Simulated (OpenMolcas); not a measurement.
# PH2 (SMILES [PH2]): a chain of runs

Wanted: a single-point energy (UHF/pcseg-0), then a single-point energy (CASSCF(3,3)/pcseg-0), then a single-point energy (CASPT2(3,3)/pcseg-0), then a single-point energy (SC-NEVPT2(3,3)/pcseg-0), then the energy (MRCI(3,3)/pcseg-0) of PH2. 

Program for the calculation: OpenMolcas 26.06.

2 further runs of the same task are left out: 2 set aside as unsound or not needed.

### 1 The molecule

PH2: 3 atoms, total charge 0, spin state doublet. As SMILES, `[PH2]`. The P1–H3 distance was set to 2.848 Å, away from the relaxed value. At this shape a bond of the SMILES string is far longer than usual.

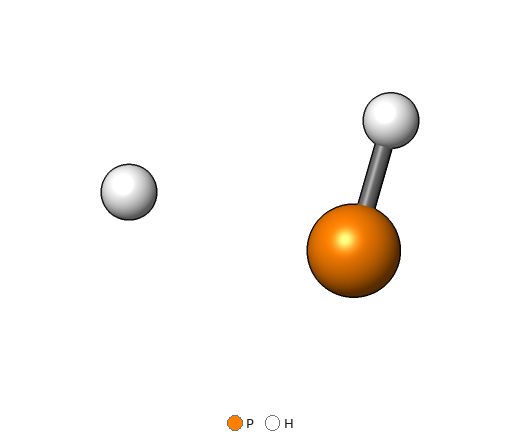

The structure, seen from a chosen angle (phosphorus orange, hydrogen white).

### 2 The energy at UHF/pcseg-0 (run 1)

File step1.inp:

```
* H2P Hartree-Fock

&GATEWAY
  BasLib=$CurrDir
  Coord
  3
  angstrom
  P        1.691790       0.123365       0.951366
  H        1.280700       1.484225       0.869906
  H       -0.640370      -0.742120      -0.434970
  Basis=pcseg-0
  Group=NoSym

&SEWARD

&SCF
  UHF
  Spin=2
  Scramble=0.25
  PrOrbitals=1 1
```

The basis set pcseg-0 is read from a file made from the Basis Set Exchange's data (not shown).

On the command line:

```
$ export MOLCAS_MEM=1860
$ pymolcas step1.inp > step1.log
```

Standard output:

```text
--- Start Module: gateway ---
[...]
--- Stop Module: gateway /rc=_RC_ALL_IS_WELL_ ---
--- Start Module: seward ---
[...]
      Basis functions           17
--- Stop Module: seward /rc=_RC_ALL_IS_WELL_ ---
--- Start Module: scf ---
[...]
       Convergence after  18 Iterations
[...]
::    Total SCF energy                               -341.3423100312
[...]
      Total spin, S                                     0.8938132283
[...]
      Total electronic charge=   17.000000
      Total            charge=   -0.000000
[...]
      Dipole Moment (debye):
      Origin of the operator (angstrom)=    1.6080    0.1385    0.9065
                   X= -2.0555E-01               Y=  1.0314E+00               Z= -2.9498E-03           Total=  1.0517E+00
      Quadrupole Moment (debye*angstrom):
[...]
--- Stop Module: scf /rc=_RC_ALL_IS_WELL_ ---
[...]
```

Run time: 1.8 s. Hardware: 1 thread of Arm Neoverse V1, shared host; peak memory 0.37 GiB.

### 3 A single-point energy at CASSCF(3,3)/pcseg-0 (run 2)

File step2.input:

```
* H2P CASSCF
>>> EXPORT MOLCAS_PRINT=2

&gateway
  baslib=$CurrDir
  coord
  3
  angstrom
  P        1.691790       0.123365       0.951366
  H        1.280700       1.484225       0.869906
  H       -0.640370      -0.742120      -0.434970
  basis=pcseg-0
  group=NoSym

&seward

&rasscf
  fileorb=$CurrDir/step1.UnaOrb
  spin=2
  nactel=3 0 0
  inactive=7
  ras2=3
  orblisting=Nothing
  orbappear=Compact
```

The basis set pcseg-0 is read from a file made from the Basis Set Exchange's data (not shown).

On the command line:

```
$ export MOLCAS_MEM=1860
$ pymolcas step2.input > step2.log
```

Standard output:

```text
--- Start Module: gateway ---
[...]
--- Stop Module: gateway /rc=_RC_ALL_IS_WELL_ ---
--- Start Module: seward ---
[...]
      Basis functions           17
--- Stop Module: seward /rc=_RC_ALL_IS_WELL_ ---
--- Start Module: rasscf ---
[...]
      Number of active orbitals                  3
[...]
      Spin quantum number                      0.5
[...]
      Active orbitals                            3
[...]
      Number of CSFs                             8
[...]
      Number of root(s) required                 1
[...]
      Convergence after 10 iterations
[...]
      printout of CI-coefficients larger than  0.05 for root  1
      energy=    -341.345223
      conf/sym  111     Coeff  Weight
             1  2u0  -0.80672 0.65079
             4  udu  -0.30416 0.09251
             6  uud  -0.17561 0.03084
             8  0u2  -0.47525 0.22586
      Natural orbitals and occupation numbers for root  1
      sym 1:   1.424928   1.000000   0.575072
      ************************************************************************************************************************
      *                                                    Final results                                                     *
[...]
::    RASSCF root number  1 Total energy:   -341.34522288
[...]
      Total electronic charge=   17.000000
      Total            charge=   -0.000000
[...]
      Dipole Moment (debye):
      Origin of the operator (angstrom)=    1.6080    0.1385    0.9065
                   X= -1.1655E-01               Y=  1.0353E+00               Z=  4.6821E-02           Total=  1.0429E+00
      Quadrupole Moment (debye*angstrom):
[...]
--- Stop Module: rasscf /rc=_RC_ALL_IS_WELL_ ---
[...]
```

Wall time 1.7 s (1 thread of Arm Neoverse V1, shared host); peak memory 0.37 GiB.

### 4 The energy at CASPT2(3,3)/pcseg-0 (run 3)

File step3.inp:

```
&GATEWAY
  BasLib=$CurrDir
  Coord
  3
  angstrom
  P        1.691790       0.123365       0.951366
  H        1.280700       1.484225       0.869906
  H       -0.640370      -0.742120      -0.434970
  Basis=pcseg-0
  Group=NoSym

&SEWARD

&RASSCF
  FileOrb=$CurrDir/step2.RasOrb
  Spin=2
  Nactel=3 0 0
  Inactive=7
  Ras2=3
  OrbListing=Nothing
  OrbAppear=Compact

&CASPT2
  Imaginary=0.1
  Frozen=5
```

The basis set pcseg-0 is read from a file made from the Basis Set Exchange's data (not shown).

On the command line:

```
$ export MOLCAS_MEM=1860
$ pymolcas step3.inp > step3.log
```

Standard output:

```text
--- Start Module: gateway ---
[...]
--- Stop Module: gateway /rc=_RC_ALL_IS_WELL_ ---
[...]
      Basis functions           17
[...]
--- Start Module: rasscf ---
[...]
      Number of active orbitals                  3
[...]
      Spin quantum number                      0.5
[...]
      Active orbitals                            3
[...]
      Number of CSFs                             8
[...]
      Number of root(s) required                 1
[...]
      Convergence after  4 iterations
[...]
      printout of CI-coefficients larger than  0.05 for root  1
      energy=    -341.345223
      conf/sym  111     Coeff  Weight
             1  2u0  -0.80672 0.65079
             4  udu  -0.30416 0.09251
             6  uud  -0.17561 0.03084
             8  0u2  -0.47525 0.22586
      Natural orbitals and occupation numbers for root  1
      sym 1:   1.424928   1.000000   0.575072
      ************************************************************************************************************************
      *                                                    Final results                                                     *
[...]
::    RASSCF root number  1 Total energy:   -341.34522288
[...]
      Total electronic charge=   17.000000
      Total            charge=   -0.000000
[...]
      Dipole Moment (debye):
      Origin of the operator (angstrom)=    1.6080    0.1385    0.9065
                   X= -1.1654E-01               Y=  1.0353E+00               Z=  4.6821E-02           Total=  1.0429E+00
      Quadrupole Moment (debye*angstrom):
[...]
--- Stop Module: rasscf /rc=_RC_ALL_IS_WELL_ ---
--- Start Module: caspt2 ---
[...]
 ###    WARNING: User changed nr of frozen orbitals.                         ###
 ###############################################################################
[...]
      E2 (Variational):          -0.0340353043
      Total energy:            -341.3792581872
[...]
      Reference weight:           0.98330
[...]
::    CASPT2 Root  1     Total energy:   -341.37925819
[...]
--- Stop Module: caspt2 /rc=_RC_ALL_IS_WELL_ ---
[...]
```

Run time: 1.7 s. Hardware: 1 thread of Arm Neoverse V1, shared host; peak memory 0.37 GiB.

### 5 A single-point energy at SC-NEVPT2(3,3)/pcseg-0 (run 4)

File step4.inp:

```
* H2P NEVPT2
&gateway
baslib=$CurrDir
coord
3
angstrom
P        1.691790       0.123365       0.951366
H        1.280700       1.484225       0.869906
H       -0.640370      -0.742120      -0.434970
basis=pcseg-0
group=NoSym
&seward
&rasscf
fileorb=$CurrDir/step2.RasOrb
spin=2
nactel=3 0 0
inactive=7
ras2=3
orblisting=Nothing
orbappear=Compact
&caspt2
sc-nevpt2
frozen=5
```

The basis set pcseg-0 is read from a file made from the Basis Set Exchange's data (not shown).

On the command line:

```
$ export MOLCAS_MEM=1860
$ pymolcas step4.inp > step4.log
```

Standard output:

```text
--- Start Module: gateway ---
[...]
--- Stop Module: gateway /rc=_RC_ALL_IS_WELL_ ---
[...]
      Basis functions           17
[...]
--- Start Module: rasscf ---
[...]
      Number of active orbitals                  3
[...]
      Spin quantum number                      0.5
[...]
      Active orbitals                            3
[...]
      Number of CSFs                             8
[...]
      Number of root(s) required                 1
[...]
      Convergence after  4 iterations
[...]
      printout of CI-coefficients larger than  0.05 for root  1
      energy=    -341.345223
      conf/sym  111     Coeff  Weight
             1  2u0  -0.80672 0.65079
             4  udu  -0.30416 0.09251
             6  uud  -0.17561 0.03084
             8  0u2  -0.47525 0.22586
      Natural orbitals and occupation numbers for root  1
      sym 1:   1.424928   1.000000   0.575072
      ************************************************************************************************************************
      *                                                    Final results                                                     *
[...]
::    RASSCF root number  1 Total energy:   -341.34522288
[...]
      Total electronic charge=   17.000000
      Total            charge=   -0.000000
[...]
      Dipole Moment (debye):
      Origin of the operator (angstrom)=    1.6080    0.1385    0.9065
                   X= -1.1654E-01               Y=  1.0353E+00               Z=  4.6821E-02           Total=  1.0429E+00
      Quadrupole Moment (debye*angstrom):
[...]
--- Stop Module: rasscf /rc=_RC_ALL_IS_WELL_ ---
--- Start Module: caspt2 ---
[...]
 ###    WARNING: User changed nr of frozen orbitals.                         ###
 ###############################################################################
[...]
      E2 (Variational):          -0.0337761270
[...]
      E2 (Variational):          -0.0337565947
      Total energy:            -341.3789794776
[...]
      Reference weight:           0.98330
[...]
::    SC-NEVPT2 Root  1     Total energy:   -341.37897948
[...]
--- Stop Module: caspt2 /rc=_RC_ALL_IS_WELL_ ---
[...]
```

Run time: 1.7 s. Hardware: 1 thread of Arm Neoverse V1, shared host; peak memory 0.37 GiB.

### 6 The energy at MRCI(3,3)/pcseg-0 (run 5)

File step5.inp:

```
* H2P MRCI
>>> EXPORT MOLCAS_PRINT=2
&gateway
baslib=$CurrDir
coord
3
angstrom
P        1.691790       0.123365       0.951366
H        1.280700       1.484225       0.869906
H       -0.640370      -0.742120      -0.434970
basis=pcseg-0
group=NoSym
&seward
&rasscf
fileorb=$CurrDir/step2.RasOrb
spin=2
nactel=3 0 0
inactive=7
ras2=3
orblisting=Nothing
orbappear=Compact
&motra
lumorb
frozen=5
&guga
electrons=7
spin=2
inactive=2
active=3
ciall=1
&mrci
sdci
```

The basis set pcseg-0 is read from a file made from the Basis Set Exchange's data (not shown).

On the command line:

```
$ export MOLCAS_MEM=1860
$ pymolcas step5.inp > step5.log
```

Standard output:

```text
--- Start Module: gateway ---
[...]
--- Stop Module: gateway /rc=_RC_ALL_IS_WELL_ ---
[...]
      Basis functions           17
[...]
      Number of active orbitals                  3
[...]
      Spin quantum number                      0.5
[...]
      Active orbitals                            3
[...]
      Number of CSFs                             8
[...]
      Number of root(s) required                 1
[...]
      Convergence after  4 iterations
[...]
      printout of CI-coefficients larger than  0.05 for root  1
      energy=    -341.345223
      conf/sym  111     Coeff  Weight
             1  2u0  -0.80672 0.65079
             4  udu  -0.30416 0.09251
             6  uud  -0.17561 0.03084
             8  0u2  -0.47525 0.22586
      Natural orbitals and occupation numbers for root  1
      sym 1:   1.424928   1.000000   0.575072
      ************************************************************************************************************************
      *                                                    Final results                                                     *
[...]
::    RASSCF root number  1 Total energy:   -341.34522288
[...]
      Dipole Moment (debye):
      Origin of the operator (angstrom)=    1.6080    0.1385    0.9065
                   X= -1.1654E-01               Y=  1.0353E+00               Z=  4.6821E-02           Total=  1.0429E+00
      Quadrupole Moment (debye*angstrom):
[...]
      *** WARNING: Default frozen orbitals is overwritten by user input.
      *** Default values:   5
[...]
--- Start Module: guga ---
[...]
--- Stop Module: guga /rc=_RC_ALL_IS_WELL_ ---
--- Start Module: mrci ---
[...]
       (But an ACPF correction will be computed)
       USE THE DEFAULT ACPF G-VALUE GFAC=  0.28571428571428570
[...]
                      CI ENERGY:  -341.38986438
[...]
                ACPF CORRECTION:    -0.00100478
[...]
      Total electronic charge=   17.000000
      Total            charge=    0.000000
[...]
     ACPF CORRECTION:     -0.00100478
[...]
  CI State   1     Total energy:   -341.38986438     QDav:     -0.00141948     QACPF:     -0.00100478
[...]
--- Stop Module: mrci /rc=_RC_ALL_IS_WELL_ ---
[...]
```

Run time: 1.8 s. Hardware: 1 thread of Arm Neoverse V1, shared host; peak memory 0.37 GiB.

### 7 Summary of results

| quantity | value |
| --- | --- |
| run 1, UHF/pcseg-0: total energy | -341.34231 Eh |
| run 1, UHF/pcseg-0: dipole moment | 1.05 D |
| run 1, UHF/pcseg-0: HOMO energy (highest over α and β) | -10.62 eV |
| run 1, UHF/pcseg-0: LUMO energy (lowest over α and β) | 1.48 eV |
| run 1, UHF/pcseg-0: ⟨S²⟩ | 1.693 |
| run 2, CASSCF(3,3)/pcseg-0: total energy | -341.34522 Eh |
| run 2, CASSCF(3,3)/pcseg-0: dipole moment (CASSCF density) | 1.04 D |
| run 3, CASPT2(3,3)/pcseg-0: total energy | -341.37926 Eh |
| run 3, CASPT2(3,3)/pcseg-0: dipole moment (CASSCF density) | 1.04 D |
| run 4, SC-NEVPT2(3,3)/pcseg-0: total energy | -341.37898 Eh |
| run 4, SC-NEVPT2(3,3)/pcseg-0: dipole moment (CASSCF density) | 1.04 D |
| run 5, MRCI(3,3)/pcseg-0: total energy | -341.38986 Eh |
| run 5, MRCI(3,3)/pcseg-0: dipole moment (CASSCF density) | 1.04 D |

What this shows: ⟨S²⟩ (run 1, UHF/pcseg-0) is 1.69 where a pure doublet has 0.75: the reference is spin-contaminated.
